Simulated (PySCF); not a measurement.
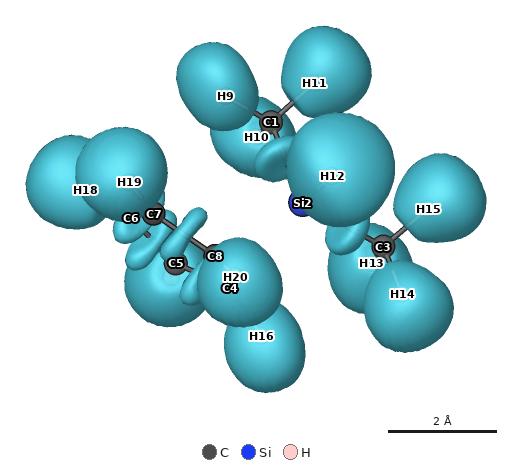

C$_{7}$H$_{12}$Si. Isosurface of the ELF at 0.85 (cyan), seen at a tilt. Only the valence region is drawn (cores and ρ < 0.01 e/Å³ removed).

Geometry: GFN2-xTB.

Theory: PySCF, PBE0/pcSseg-1, SCF density, gas phase, non-relativistic.

The calculation's input:

```
{"job": {"kind": "nmr", "xc": "PBE0", "basis": "pcSseg-1", "pop": false}, "charge": 0, "multiplicity": 1}
C      1.383127     1.233543     0.338526
Si     0.799813    -0.568580     0.312475
C      1.683691    -1.531549    -1.079081
C     -1.116493    -0.601785    -0.584302
C     -1.495260     0.713280    -0.904489
C     -1.808720     1.383145     0.267600
C     -1.676113     0.513902     1.341677
C     -1.242775    -0.729518     0.863601
H      0.896873     1.804129     1.121026
H      1.195516     1.737838    -0.603199
H      2.451244     1.260614     0.522809
H      1.267767    -1.226097     1.555858
H      1.522492    -1.081185    -2.054168
H      1.348461    -2.562739    -1.133061
H      2.752734    -1.547682    -0.896408
H     -1.141986    -1.431373    -1.268414
H     -1.512913     1.129070    -1.896205
H     -2.108534     2.414342     0.335083
H     -1.853273     0.753899     2.374852
H     -1.345651    -1.663254     1.385820
```

Launched as:

```sh
OMP_NUM_THREADS=1 python ens_run.py task.json out
```

Q: Where are the electrons localised?

A: At this value the surface marks out five regions between bonded C–C atoms (shared pairs), two regions between bonded C–Si atoms (shared pairs) and twelve regions around hydrogen nuclei.

Values along some short contacts:
C–C (1.39 Å): the ELF peaks at about 0.95 between the atoms, as expected for a covalent bond. C–Si (1.89 Å): the ELF peaks at about 0.95 between the atoms, as expected for a shared electron pair.

Run time: the PBE0/pcSseg-1 NMR shielding run behind this (20 atoms in its input) needed 42 s (wall time) on one thread of Arm Neoverse V1, with a peak memory of 0.94 GiB. The host was shared with other jobs, which can slow a run.
